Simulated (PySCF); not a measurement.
**Excited-state calculation, with input and output: C₅H₆FNSe**

- system: C₅H₆FNSe
- method: TDA BHandHLYP/pcseg-1, vertical, gas phase, core orbitals frozen in the response (PySCF 2.14.0)

The geometry comes from this level: GFN2-xTB. It belongs to a series of runs on one base structure; here: BHandHLYP/pcseg-1; 6 states, TDA; grid level 4; guess vsap.

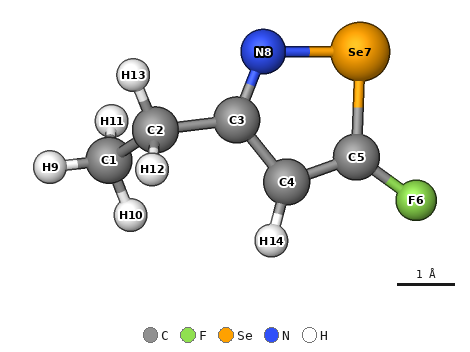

*The structure (ball-and-stick view, seen at a tilt; atoms are numbered from 1 in the order of the input).*

Input file:
```
{"job": {"kind": "uv", "xc": "BHandHLYP", "basis": "pcseg-1", "nstates": 6, "ntriplets": 2, "tda": true, "scf": {"guess": "vsap"}, "grid": 4}, "charge": 0, "multiplicity": 1}
C     -1.879955    -0.112448    -0.589388
C     -1.098607     0.290001     0.662367
C      0.360760     0.411523     0.358977
C      1.192643    -0.711849     0.100236
C      2.462478    -0.317491    -0.178259
F      3.487957    -1.116605    -0.460621
Se     2.632784     1.532770    -0.116948
N      0.900238     1.596829     0.298286
H     -2.938951    -0.193106    -0.358675
H     -1.533899    -1.071138    -0.968268
H     -1.750086     0.634190    -1.368686
H     -1.241834    -0.461171     1.442318
H     -1.456048     1.252050     1.029123
H      0.861844    -1.734027     0.127371
```

The first line tells a small driver script what to run in PySCF; the rest is the geometry in Å.

Launched with:
```bash
OMP_NUM_THREADS=1 python <driver script> task.json out
```

Output:
```
final grid: 324192 points
cycle   1  E = -2737.0002678286  dE =  1.017e+01  |g| = 6.148e+00  |ddm| = 1.186e+01
cycle   2  E = -2683.6734566539  dE =  5.333e+01  |g| = 1.167e+01  |ddm| = 1.863e+01
cycle   3  E = -2742.5322032636  dE = -5.886e+01  |g| = 4.239e+00  |ddm| = 1.444e+01
cycle   4  E = -2744.8455690280  dE = -2.313e+00  |g| = 3.981e+00  |ddm| = 8.175e+00
cycle   5  E = -2749.4253195575  dE = -4.580e+00  |g| = 1.047e+00  |ddm| = 4.892e+00
cycle   6  E = -2749.5687634170  dE = -1.434e-01  |g| = 7.163e-01  |ddm| = 1.610e+00
cycle   7  E = -2749.6774711832  dE = -1.087e-01  |g| = 8.442e-02  |ddm| = 5.976e-01
cycle   8  E = -2749.6783827138  dE = -9.115e-04  |g| = 5.670e-02  |ddm| = 1.097e-01
cycle   9  E = -2749.6791738112  dE = -7.911e-04  |g| = 1.151e-02  |ddm| = 5.706e-02
cycle  10  E = -2749.6792112237  dE = -3.741e-05  |g| = 4.311e-03  |ddm| = 1.770e-02
cycle  11  E = -2749.6792183587  dE = -7.135e-06  |g| = 1.707e-03  |ddm| = 7.417e-03
cycle  12  E = -2749.6792195521  dE = -1.193e-06  |g| = 5.731e-04  |ddm| = 3.109e-03
cycle  13  E = -2749.6792197288  dE = -1.767e-07  |g| = 2.103e-04  |ddm| = 1.363e-03
cycle  14  E = -2749.6792197562  dE = -2.740e-08  |g| = 6.058e-05  |ddm| = 6.306e-04
cycle  15  E = -2749.6792197573  dE = -1.104e-09  |g| = 1.974e-05  |ddm| = 9.309e-05
cycle  16  E = -2749.6792197574  dE = -1.155e-10  |g| = 6.672e-06  |ddm| = 3.148e-05
converged SCF energy = -2749.6792197574

Static polarisability (au): isotropic 76.172, principal 49.653 74.887 103.975

Singlet excitations
state   eV       nm        f      main configurations
  1   5.2854    234.6   0.00000   H->L+1 0.97
  2   5.8257    212.8   0.00611   H-2->L 0.91
  3   5.9118    209.7   0.13197   H->L 0.72, H-2->L+1 0.13
  4   6.0575    204.7   0.00054   H-1->L+1 0.96
  5   6.3161    196.3   0.03900   H-1->L 0.74, H->L 0.09
  6   6.9756    177.7   0.16057   H-2->L+1 0.77

Triplet excitations (Tamm-Dancoff, eV): 3.8804 4.4695
```

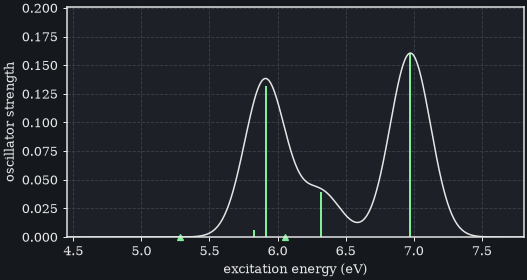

*Computed excitations as sticks (degenerate states added up, dark ones marked on the axis), with a Gaussian envelope of 0.35 eV full width at half maximum, scaled to the tallest.*

Of the 6 states the lowest lies at 5.29 eV (f = 0.000); the strongest line is at 6.98 eV, or 178 nm (f = 0.161).

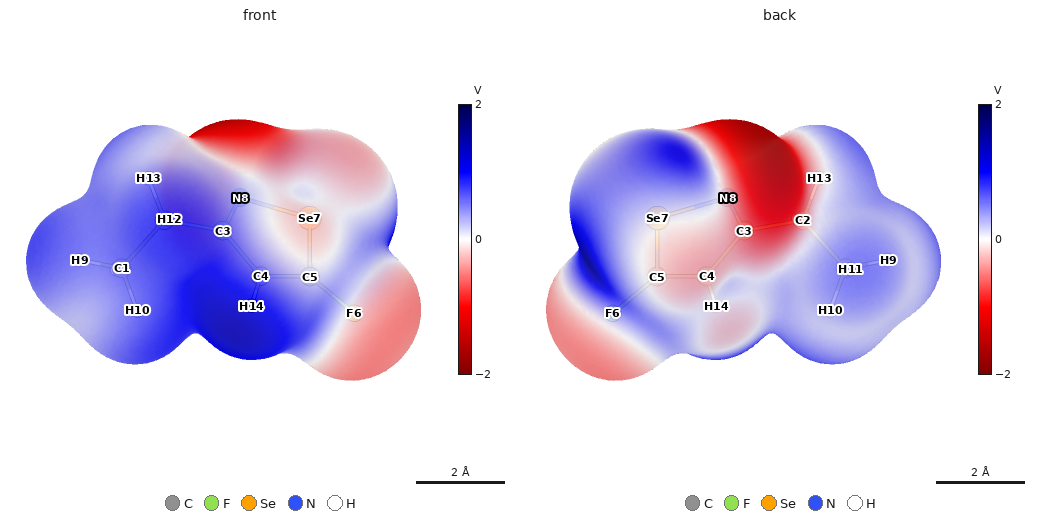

*The molecular electrostatic potential painted on the density surface at 0.002 e/bohr³, seen at a tilt and from behind; the colour scale runs from red (negative) to blue (positive).*

Its dipole moment is 1.52 D.

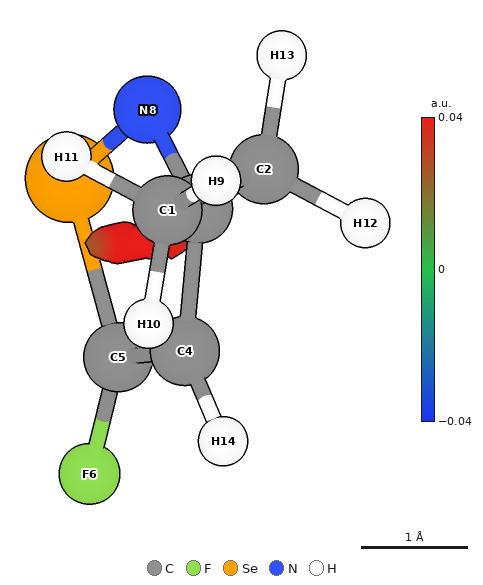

*Non-covalent interaction (NCI) plot: the surface where the reduced density gradient is 0.5, for densities under 0.05 a.u., coloured by sign(λ₂)ρ; seen at an oblique angle.*

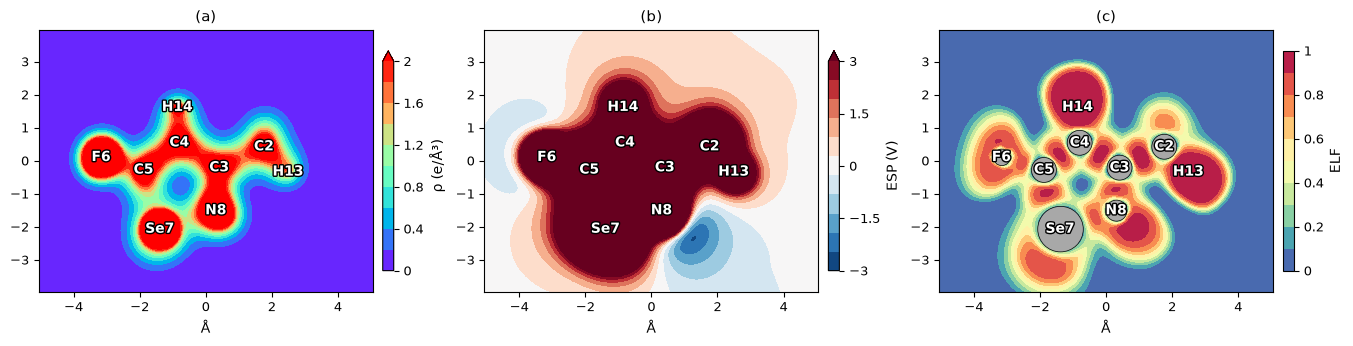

*(a) electron density; (b) electrostatic potential; (c) electron localisation function on the plane of atoms C4, C5 and F6. Grey discs, where drawn, cover atomic cores.*

C–N (1.30 Å): ρ is about 2.6 e/Å³ halfway; the ELF peaks at about 0.90 between the atoms (a double or triple bond). C–C (1.36 Å): ρ at the midpoint is about 2.2 e/Å³; the ELF peaks at about 0.95 between the atoms; a multiple bond by its length, whose ELF region spreads away from the axis. Se–N (1.78 Å): ρ at the midpoint is about 1.2 e/Å³; the ELF peaks at about 0.85 between the atoms (a covalent bond).

Results in brief:

| quantity | value |
| --- | --- |
| outcome | converged |
| total energy | −2749.679220 hartree |
| HOMO | −8.21 eV |
| LUMO | 0.05 eV |
| dipole moment | 1.52 D |
| mean polarisability | 76.17 a.u. |
| lowest singlet excitation | 5.29 eV |
| hardware | 1 CPU thread, shared host |
| wall time | 62 s |
| peak memory | 0.8 GiB |

Remarks:

Settings chosen away from the usual ones: BHandHLYP/pcseg-1; 6 states, TDA; grid level 4; guess vsap. Spin–orbit coupling is left out, which matters for the heavy atoms.

Hardware used: one thread of Arm Neoverse V2. The machine was shared with other jobs.
